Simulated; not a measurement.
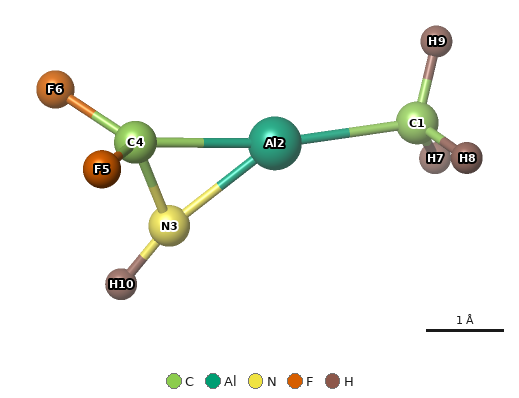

The structure as given in the input (ball-and-stick view, seen at a tilt; atoms are numbered from 1 in the order of the input). Sticks mark near contacts. Bond lengths as drawn: Al–C 1.94 Å, Al–N 1.77 Å, C–F 1.37 Å, C–H 1.10 Å, C–N 1.43 Å and H–N 1.02 Å.

**C2H4AlF2N: molecular dynamics (part 1 of 3)**

- system: C2H4AlF2N
- method: RKS B3LYP/def2-SVP

It belongs to a series of runs on one base structure; here: dynamics from the start. Figures and captions count atoms from 1; the log counts them from 0 in places.

Input
```yaml
crystal:
  periodic: [false, false, false]
  atoms:
    - { symbol: C, position_ang: [-0.997055, -1.700293, 0.823851] }
    - { symbol: Al, position_ang: [-0.132605, -0.095701, 0.145461] }
    - { symbol: "N", position_ang: [1.074067, 0.52983, -0.98521] }
    - { symbol: C, position_ang: [0.517059, 1.667574, -0.331484] }
    - { symbol: F, position_ang: [-0.083859, 2.563357, -1.180639] }
    - { symbol: F, position_ang: [1.432694, 2.420492, 0.361033] }
    - { symbol: H, position_ang: [-0.309189, -2.560849, 0.790267] }
    - { symbol: H, position_ang: [-1.879659, -1.94768, 0.210258] }
    - { symbol: H, position_ang: [-1.338518, -1.566907, 1.862565] }
    - { symbol: H, position_ang: [1.800163, 0.638979, -1.693203] }
basis:
  gaussian: { orbitals: def2-SVP }
hamiltonian:
  xc: b3lyp
md:
  timestep: 0.25
  n_steps: 250
  ensemble: nvt_langevin
  temperature: 300.0
  initial_velocities: maxwell_boltzmann
  seed: 222605
  friction: 0.01
scf:
  lower_state_search: "off"
```

Machine: 2 threads of Arm Neoverse N1, 16 GiB of memory available, shared host.

Run as:
```bash
dft run input.yaml --threads 2 --pin off --max-ram 3072MiB --backend cpu --events-out ev --progress --plain --runs-dir out
```

Output
```
Engine: dft, aarch64-unknown-linux-gnu
Functional definition: B3LYP
  parameter a0 = 0.2
  parameter ax = 0.72
  parameter ac = 0.81
  exchange = (1 - a0 - ax)*slater_x + ax*b88_x + a0*exact_x
  correlation = (1 - ac)*vwn_rpa_c + ac*lyp_c
these checks for a lower state are left out or cut short: stability, starts, cluster_reference, orbital_swaps, neighbouring_geometries, increment
1153 factors; integrals over basis functions are off by at most 3.3e-4 eV
mean field evaluation 1: about -15638.8070 eV, gradient 7.5e1 eV
mean field evaluation 2: about -15614.6057 eV, gradient 1.2e2 eV
mean field evaluation 4: about -15650.7325 eV, gradient 7.5e0 eV
mean field evaluation 8: about -15650.8837 eV, gradient 1.7e-1 eV
mean field evaluation 16: about -15650.8838 eV, gradient 3.3e-5 eV
mean field -15650.88381469 eV, -575.1593716399 hartree, gradient 3.1e-6 eV, S^2 0.000000; 0 other end points of the search recorded, 0 dependent functions left out
the calculation of the forces begins
reference -15650.88406015 eV, -575.1593806604 hartree; 27, 27 occupied and 81, 81 virtual orbitals, 1153 factors
md step     0: t =     0.00 fs  T =   270.0 K  F+E_penalty+E_count = -15650.88381469 eV  E_kin = 0.349002 eV  (16 SCF iters)
these checks for a lower state are left out or cut short: stability, starts, cluster_reference, orbital_swaps, neighbouring_geometries, increment
1153 factors; integrals over basis functions are off by at most 3.3e-4 eV
mean field -15650.88204086 eV, -575.1593064526 hartree, gradient 1.7e-6 eV, S^2 0.000000; 0 other end points of the search recorded, 0 dependent functions left out
the calculation of the forces begins
reference -15650.88228634 eV, -575.1593154740 hartree; 27, 27 occupied and 81, 81 virtual orbitals, 1153 factors
md step     1: t =     0.25 fs  T =   267.3 K  F+E_penalty+E_count = -15650.88204086 eV  E_kin = 0.345554 eV  (15 SCF iters)
[... from here on the SCF iterations and repeated set-up lines of each step are left out, up to the last step ...]
md step     2: t =     0.50 fs  T =   264.1 K  F+E_penalty+E_count = -15650.87691199 eV  E_kin = 0.341369 eV  (15 SCF iters)
md step     3: t =     0.75 fs  T =   265.8 K  F+E_penalty+E_count = -15650.86878609 eV  E_kin = 0.343552 eV  (15 SCF iters)
md step     4: t =     1.00 fs  T =   253.9 K  F+E_penalty+E_count = -15650.85796144 eV  E_kin = 0.328184 eV  (15 SCF iters)
md step     5: t =     1.25 fs  T =   235.5 K  F+E_penalty+E_count = -15650.84505388 eV  E_kin = 0.304389 eV  (15 SCF iters)
md step     6: t =     1.50 fs  T =   210.1 K  F+E_penalty+E_count = -15650.83141928 eV  E_kin = 0.271608 eV  (15 SCF iters)
md step     7: t =     1.75 fs  T =   199.2 K  F+E_penalty+E_count = -15650.81883051 eV  E_kin = 0.257464 eV  (15 SCF iters)
md step     8: t =     2.00 fs  T =   194.4 K  F+E_penalty+E_count = -15650.80836347 eV  E_kin = 0.251274 eV  (15 SCF iters)
md step     9: t =     2.25 fs  T =   182.7 K  F+E_penalty+E_count = -15650.80001393 eV  E_kin = 0.236156 eV  (14 SCF iters)
md step    10: t =     2.50 fs  T =   187.9 K  F+E_penalty+E_count = -15650.79406252 eV  E_kin = 0.242884 eV  (14 SCF iters)
md step    11: t =     2.75 fs  T =   184.9 K  F+E_penalty+E_count = -15650.79077427 eV  E_kin = 0.239053 eV  (15 SCF iters)
md step    12: t =     3.00 fs  T =   180.1 K  F+E_penalty+E_count = -15650.78995005 eV  E_kin = 0.232819 eV  (15 SCF iters)
md step    13: t =     3.25 fs  T =   182.6 K  F+E_penalty+E_count = -15650.79121426 eV  E_kin = 0.235964 eV  (15 SCF iters)
md step    14: t =     3.50 fs  T =   190.9 K  F+E_penalty+E_count = -15650.79386064 eV  E_kin = 0.246781 eV  (15 SCF iters)
md step    15: t =     3.75 fs  T =   186.6 K  F+E_penalty+E_count = -15650.79676528 eV  E_kin = 0.241147 eV  (15 SCF iters)
md step    16: t =     4.00 fs  T =   202.7 K  F+E_penalty+E_count = -15650.79933412 eV  E_kin = 0.261992 eV  (15 SCF iters)
md step    17: t =     4.25 fs  T =   198.9 K  F+E_penalty+E_count = -15650.80035804 eV  E_kin = 0.257121 eV  (15 SCF iters)
md step    18: t =     4.50 fs  T =   198.0 K  F+E_penalty+E_count = -15650.79873166 eV  E_kin = 0.255998 eV  (15 SCF iters)
md step    19: t =     4.75 fs  T =   198.3 K  F+E_penalty+E_count = -15650.79411314 eV  E_kin = 0.256373 eV  (15 SCF iters)
md step    20: t =     5.00 fs  T =   193.0 K  F+E_penalty+E_count = -15650.78594345 eV  E_kin = 0.249426 eV  (15 SCF iters)
md step    21: t =     5.25 fs  T =   184.1 K  F+E_penalty+E_count = -15650.77425797 eV  E_kin = 0.237998 eV  (15 SCF iters)
md step    22: t =     5.50 fs  T =   172.9 K  F+E_penalty+E_count = -15650.75983634 eV  E_kin = 0.223531 eV  (15 SCF iters)
md step    23: t =     5.75 fs  T =   165.4 K  F+E_penalty+E_count = -15650.74342146 eV  E_kin = 0.213815 eV  (15 SCF iters)
md step    24: t =     6.00 fs  T =   159.9 K  F+E_penalty+E_count = -15650.72613530 eV  E_kin = 0.206737 eV  (15 SCF iters)
md step    25: t =     6.25 fs  T =   146.9 K  F+E_penalty+E_count = -15650.70922067 eV  E_kin = 0.189910 eV  (15 SCF iters)
md step    26: t =     6.50 fs  T =   142.9 K  F+E_penalty+E_count = -15650.69391501 eV  E_kin = 0.184718 eV  (15 SCF iters)
md step    27: t =     6.75 fs  T =   125.8 K  F+E_penalty+E_count = -15650.68130117 eV  E_kin = 0.162602 eV  (14 SCF iters)
md step    28: t =     7.00 fs  T =   123.4 K  F+E_penalty+E_count = -15650.67182518 eV  E_kin = 0.159536 eV  (14 SCF iters)
md step    29: t =     7.25 fs  T =   119.9 K  F+E_penalty+E_count = -15650.66603232 eV  E_kin = 0.154960 eV  (14 SCF iters)
md step    30: t =     7.50 fs  T =   113.4 K  F+E_penalty+E_count = -15650.66465481 eV  E_kin = 0.146563 eV  (14 SCF iters)
md step    31: t =     7.75 fs  T =   115.5 K  F+E_penalty+E_count = -15650.66745623 eV  E_kin = 0.149342 eV  (14 SCF iters)
md step    32: t =     8.00 fs  T =   114.1 K  F+E_penalty+E_count = -15650.67376347 eV  E_kin = 0.147544 eV  (14 SCF iters)
md step    33: t =     8.25 fs  T =   119.4 K  F+E_penalty+E_count = -15650.68222156 eV  E_kin = 0.154320 eV  (15 SCF iters)
md step    34: t =     8.50 fs  T =   130.5 K  F+E_penalty+E_count = -15650.69204757 eV  E_kin = 0.168698 eV  (15 SCF iters)
md step    35: t =     8.75 fs  T =   138.8 K  F+E_penalty+E_count = -15650.70236708 eV  E_kin = 0.179455 eV  (15 SCF iters)
md step    36: t =     9.00 fs  T =   152.4 K  F+E_penalty+E_count = -15650.71241906 eV  E_kin = 0.197027 eV  (15 SCF iters)
md step    37: t =     9.25 fs  T =   156.9 K  F+E_penalty+E_count = -15650.72191758 eV  E_kin = 0.202810 eV  (14 SCF iters)
md step    38: t =     9.50 fs  T =   157.7 K  F+E_penalty+E_count = -15650.73014532 eV  E_kin = 0.203887 eV  (14 SCF iters)
md step    39: t =     9.75 fs  T =   163.7 K  F+E_penalty+E_count = -15650.73670409 eV  E_kin = 0.211569 eV  (14 SCF iters)
md step    40: t =    10.00 fs  T =   165.4 K  F+E_penalty+E_count = -15650.74098768 eV  E_kin = 0.213832 eV  (14 SCF iters)
md step    41: t =    10.25 fs  T =   173.0 K  F+E_penalty+E_count = -15650.74276053 eV  E_kin = 0.223611 eV  (14 SCF iters)
md step    42: t =    10.50 fs  T =   174.8 K  F+E_penalty+E_count = -15650.74197654 eV  E_kin = 0.225961 eV  (14 SCF iters)
md step    43: t =    10.75 fs  T =   177.0 K  F+E_penalty+E_count = -15650.73871580 eV  E_kin = 0.228769 eV  (14 SCF iters)
md step    44: t =    11.00 fs  T =   172.6 K  F+E_penalty+E_count = -15650.73364433 eV  E_kin = 0.223163 eV  (15 SCF iters)
md step    45: t =    11.25 fs  T =   160.8 K  F+E_penalty+E_count = -15650.72710107 eV  E_kin = 0.207800 eV  (15 SCF iters)
md step    46: t =    11.50 fs  T =   152.7 K  F+E_penalty+E_count = -15650.71970297 eV  E_kin = 0.197331 eV  (15 SCF iters)
md step    47: t =    11.75 fs  T =   149.4 K  F+E_penalty+E_count = -15650.71255930 eV  E_kin = 0.193145 eV  (15 SCF iters)
md step    48: t =    12.00 fs  T =   146.0 K  F+E_penalty+E_count = -15650.70641491 eV  E_kin = 0.188718 eV  (15 SCF iters)
md step    49: t =    12.25 fs  T =   143.7 K  F+E_penalty+E_count = -15650.70161627 eV  E_kin = 0.185791 eV  (14 SCF iters)
md step    50: t =    12.50 fs  T =   146.9 K  F+E_penalty+E_count = -15650.69897530 eV  E_kin = 0.189934 eV  (15 SCF iters)
md step    51: t =    12.75 fs  T =   154.2 K  F+E_penalty+E_count = -15650.69860823 eV  E_kin = 0.199329 eV  (15 SCF iters)
md step    52: t =    13.00 fs  T =   161.9 K  F+E_penalty+E_count = -15650.70007417 eV  E_kin = 0.209318 eV  (15 SCF iters)
md step    53: t =    13.25 fs  T =   168.9 K  F+E_penalty+E_count = -15650.70350188 eV  E_kin = 0.218281 eV  (15 SCF iters)
md step    54: t =    13.50 fs  T =   171.3 K  F+E_penalty+E_count = -15650.70874928 eV  E_kin = 0.221430 eV  (15 SCF iters)
md step    55: t =    13.75 fs  T =   178.3 K  F+E_penalty+E_count = -15650.71474322 eV  E_kin = 0.230478 eV  (15 SCF iters)
md step    56: t =    14.00 fs  T =   170.5 K  F+E_penalty+E_count = -15650.72111223 eV  E_kin = 0.220358 eV  (15 SCF iters)
md step    57: t =    14.25 fs  T =   160.8 K  F+E_penalty+E_count = -15650.72704564 eV  E_kin = 0.207807 eV  (15 SCF iters)
md step    58: t =    14.50 fs  T =   174.3 K  F+E_penalty+E_count = -15650.73162410 eV  E_kin = 0.225331 eV  (15 SCF iters)
md step    59: t =    14.75 fs  T =   176.9 K  F+E_penalty+E_count = -15650.73492430 eV  E_kin = 0.228626 eV  (15 SCF iters)
md step    60: t =    15.00 fs  T =   178.5 K  F+E_penalty+E_count = -15650.73702183 eV  E_kin = 0.230685 eV  (15 SCF iters)
md step    61: t =    15.25 fs  T =   180.1 K  F+E_penalty+E_count = -15650.73805031 eV  E_kin = 0.232755 eV  (15 SCF iters)
md step    62: t =    15.50 fs  T =   187.1 K  F+E_penalty+E_count = -15650.73716935 eV  E_kin = 0.241850 eV  (15 SCF iters)
md step    63: t =    15.75 fs  T =   185.4 K  F+E_penalty+E_count = -15650.73444139 eV  E_kin = 0.239661 eV  (15 SCF iters)
md step    64: t =    16.00 fs  T =   192.3 K  F+E_penalty+E_count = -15650.73061385 eV  E_kin = 0.248539 eV  (14 SCF iters)
md step    65: t =    16.25 fs  T =   187.8 K  F+E_penalty+E_count = -15650.72554947 eV  E_kin = 0.242774 eV  (15 SCF iters)
md step    66: t =    16.50 fs  T =   188.3 K  F+E_penalty+E_count = -15650.71983986 eV  E_kin = 0.243447 eV  (15 SCF iters)
md step    67: t =    16.75 fs  T =   185.8 K  F+E_penalty+E_count = -15650.71464463 eV  E_kin = 0.240222 eV  (15 SCF iters)
md step    68: t =    17.00 fs  T =   180.8 K  F+E_penalty+E_count = -15650.71040060 eV  E_kin = 0.233748 eV  (15 SCF iters)
md step    69: t =    17.25 fs  T =   183.8 K  F+E_penalty+E_count = -15650.70630536 eV  E_kin = 0.237639 eV  (14 SCF iters)
md step    70: t =    17.50 fs  T =   178.4 K  F+E_penalty+E_count = -15650.70260143 eV  E_kin = 0.230538 eV  (14 SCF iters)
md step    71: t =    17.75 fs  T =   177.4 K  F+E_penalty+E_count = -15650.70016356 eV  E_kin = 0.229340 eV  (14 SCF iters)
md step    72: t =    18.00 fs  T =   174.3 K  F+E_penalty+E_count = -15650.69891180 eV  E_kin = 0.225353 eV  (14 SCF iters)
md step    73: t =    18.25 fs  T =   176.8 K  F+E_penalty+E_count = -15650.69932980 eV  E_kin = 0.228595 eV  (14 SCF iters)
md step    74: t =    18.50 fs  T =   179.0 K  F+E_penalty+E_count = -15650.70126312 eV  E_kin = 0.231353 eV  (15 SCF iters)
md step    75: t =    18.75 fs  T =   180.0 K  F+E_penalty+E_count = -15650.70415415 eV  E_kin = 0.232669 eV  (15 SCF iters)
md step    76: t =    19.00 fs  T =   186.1 K  F+E_penalty+E_count = -15650.70776613 eV  E_kin = 0.240500 eV  (15 SCF iters)
md step    77: t =    19.25 fs  T =   188.9 K  F+E_penalty+E_count = -15650.71183918 eV  E_kin = 0.244226 eV  (15 SCF iters)
md step    78: t =    19.50 fs  T =   188.0 K  F+E_penalty+E_count = -15650.71648192 eV  E_kin = 0.242986 eV  (15 SCF iters)
md step    79: t =    19.75 fs  T =   187.6 K  F+E_penalty+E_count = -15650.72165828 eV  E_kin = 0.242493 eV  (15 SCF iters)
md step    80: t =    20.00 fs  T =   200.1 K  F+E_penalty+E_count = -15650.72785010 eV  E_kin = 0.258588 eV  (15 SCF iters)
md step    81: t =    20.25 fs  T =   202.8 K  F+E_penalty+E_count = -15650.73467512 eV  E_kin = 0.262138 eV  (15 SCF iters)
md step    82: t =    20.50 fs  T =   193.4 K  F+E_penalty+E_count = -15650.74105299 eV  E_kin = 0.249929 eV  (15 SCF iters)
md step    83: t =    20.75 fs  T =   205.5 K  F+E_penalty+E_count = -15650.74659512 eV  E_kin = 0.265588 eV  (15 SCF iters)
md step    84: t =    21.00 fs  T =   214.5 K  F+E_penalty+E_count = -15650.75161552 eV  E_kin = 0.277304 eV  (15 SCF iters)
md step    85: t =    21.25 fs  T =   222.3 K  F+E_penalty+E_count = -15650.75618696 eV  E_kin = 0.287376 eV  (14 SCF iters)
md step    86: t =    21.50 fs  T =   225.5 K  F+E_penalty+E_count = -15650.75988330 eV  E_kin = 0.291423 eV  (15 SCF iters)
md step    87: t =    21.75 fs  T =   225.9 K  F+E_penalty+E_count = -15650.76214189 eV  E_kin = 0.291952 eV  (15 SCF iters)
md step    88: t =    22.00 fs  T =   224.4 K  F+E_penalty+E_count = -15650.76286788 eV  E_kin = 0.290106 eV  (15 SCF iters)
md step    89: t =    22.25 fs  T =   216.4 K  F+E_penalty+E_count = -15650.76217275 eV  E_kin = 0.279675 eV  (15 SCF iters)
md step    90: t =    22.50 fs  T =   215.3 K  F+E_penalty+E_count = -15650.76003699 eV  E_kin = 0.278338 eV  (15 SCF iters)
md step    91: t =    22.75 fs  T =   210.1 K  F+E_penalty+E_count = -15650.75673220 eV  E_kin = 0.271543 eV  (15 SCF iters)
md step    92: t =    23.00 fs  T =   203.4 K  F+E_penalty+E_count = -15650.75300624 eV  E_kin = 0.262912 eV  (15 SCF iters)
md step    93: t =    23.25 fs  T =   200.3 K  F+E_penalty+E_count = -15650.74911118 eV  E_kin = 0.258871 eV  (15 SCF iters)
md step    94: t =    23.50 fs  T =   198.8 K  F+E_penalty+E_count = -15650.74532428 eV  E_kin = 0.256918 eV  (15 SCF iters)
md step    95: t =    23.75 fs  T =   190.6 K  F+E_penalty+E_count = -15650.74236014 eV  E_kin = 0.246365 eV  (15 SCF iters)
md step    96: t =    24.00 fs  T =   194.5 K  F+E_penalty+E_count = -15650.74040901 eV  E_kin = 0.251409 eV  (15 SCF iters)
md step    97: t =    24.25 fs  T =   200.9 K  F+E_penalty+E_count = -15650.73970837 eV  E_kin = 0.259637 eV  (15 SCF iters)
md step    98: t =    24.50 fs  T =   201.1 K  F+E_penalty+E_count = -15650.74019084 eV  E_kin = 0.259975 eV  (15 SCF iters)
md step    99: t =    24.75 fs  T =   202.0 K  F+E_penalty+E_count = -15650.74212493 eV  E_kin = 0.261147 eV  (15 SCF iters)
md step   100: t =    25.00 fs  T =   204.0 K  F+E_penalty+E_count = -15650.74536313 eV  E_kin = 0.263631 eV  (14 SCF iters)
md step   101: t =    25.25 fs  T =   202.0 K  F+E_penalty+E_count = -15650.74851376 eV  E_kin = 0.261133 eV  (14 SCF iters)
md step   102: t =    25.50 fs  T =   191.1 K  F+E_penalty+E_count = -15650.75137432 eV  E_kin = 0.247021 eV  (14 SCF iters)
md step   103: t =    25.75 fs  T =   196.0 K  F+E_penalty+E_count = -15650.75506839 eV  E_kin = 0.253387 eV  (14 SCF iters)
md step   104: t =    26.00 fs  T =   206.2 K  F+E_penalty+E_count = -15650.75929810 eV  E_kin = 0.266563 eV  (14 SCF iters)
md step   105: t =    26.25 fs  T =   207.4 K  F+E_penalty+E_count = -15650.76319876 eV  E_kin = 0.268035 eV  (15 SCF iters)
md step   106: t =    26.50 fs  T =   209.1 K  F+E_penalty+E_count = -15650.76663651 eV  E_kin = 0.270327 eV  (15 SCF iters)
md step   107: t =    26.75 fs  T =   219.8 K  F+E_penalty+E_count = -15650.76927890 eV  E_kin = 0.284052 eV  (15 SCF iters)
md step   108: t =    27.00 fs  T =   211.5 K  F+E_penalty+E_count = -15650.77098739 eV  E_kin = 0.273369 eV  (15 SCF iters)
md step   109: t =    27.25 fs  T =   214.9 K  F+E_penalty+E_count = -15650.77173566 eV  E_kin = 0.277790 eV  (15 SCF iters)
md step   110: t =    27.50 fs  T =   210.2 K  F+E_penalty+E_count = -15650.77094731 eV  E_kin = 0.271732 eV  (14 SCF iters)
md step   111: t =    27.75 fs  T =   208.6 K  F+E_penalty+E_count = -15650.76804033 eV  E_kin = 0.269623 eV  (14 SCF iters)
md step   112: t =    28.00 fs  T =   201.1 K  F+E_penalty+E_count = -15650.76355398 eV  E_kin = 0.259985 eV  (15 SCF iters)
md step   113: t =    28.25 fs  T =   196.7 K  F+E_penalty+E_count = -15650.75812984 eV  E_kin = 0.254256 eV  (15 SCF iters)
md step   114: t =    28.50 fs  T =   197.4 K  F+E_penalty+E_count = -15650.75145503 eV  E_kin = 0.255159 eV  (15 SCF iters)
md step   115: t =    28.75 fs  T =   203.7 K  F+E_penalty+E_count = -15650.74346970 eV  E_kin = 0.263262 eV  (15 SCF iters)
md step   116: t =    29.00 fs  T =   212.6 K  F+E_penalty+E_count = -15650.73470452 eV  E_kin = 0.274744 eV  (15 SCF iters)
md step   117: t =    29.25 fs  T =   208.5 K  F+E_penalty+E_count = -15650.72594593 eV  E_kin = 0.269533 eV  (15 SCF iters)
md step   118: t =    29.50 fs  T =   197.2 K  F+E_penalty+E_count = -15650.71772842 eV  E_kin = 0.254954 eV  (15 SCF iters)
md step   119: t =    29.75 fs  T =   181.7 K  F+E_penalty+E_count = -15650.71089003 eV  E_kin = 0.234927 eV  (14 SCF iters)
md step   120: t =    30.00 fs  T =   172.0 K  F+E_penalty+E_count = -15650.70629146 eV  E_kin = 0.222323 eV  (15 SCF iters)
md step   121: t =    30.25 fs  T =   171.1 K  F+E_penalty+E_count = -15650.70374882 eV  E_kin = 0.221105 eV  (15 SCF iters)
md step   122: t =    30.50 fs  T =   167.8 K  F+E_penalty+E_count = -15650.70299413 eV  E_kin = 0.216847 eV  (15 SCF iters)
md step   123: t =    30.75 fs  T =   177.5 K  F+E_penalty+E_count = -15650.70375838 eV  E_kin = 0.229479 eV  (15 SCF iters)
md step   124: t =    31.00 fs  T =   185.6 K  F+E_penalty+E_count = -15650.70618787 eV  E_kin = 0.239883 eV  (15 SCF iters)
md step   125: t =    31.25 fs  T =   187.5 K  F+E_penalty+E_count = -15650.71002183 eV  E_kin = 0.242313 eV  (14 SCF iters)
md step   126: t =    31.50 fs  T =   188.1 K  F+E_penalty+E_count = -15650.71435027 eV  E_kin = 0.243174 eV  (15 SCF iters)
md step   127: t =    31.75 fs  T =   191.4 K  F+E_penalty+E_count = -15650.71881347 eV  E_kin = 0.247441 eV  (15 SCF iters)
md step   128: t =    32.00 fs  T =   207.8 K  F+E_penalty+E_count = -15650.72304813 eV  E_kin = 0.268663 eV  (15 SCF iters)
md step   129: t =    32.25 fs  T =   204.3 K  F+E_penalty+E_count = -15650.72657036 eV  E_kin = 0.264027 eV  (15 SCF iters)
md step   130: t =    32.50 fs  T =   210.2 K  F+E_penalty+E_count = -15650.72912695 eV  E_kin = 0.271643 eV  (15 SCF iters)
```

Cost: the B3LYP/def2-SVP dynamics run behind this (10 atoms in its input) took 13 min (wall time) on 2 threads of Arm Neoverse N1. The machine was shared with other jobs. The program was a development build.
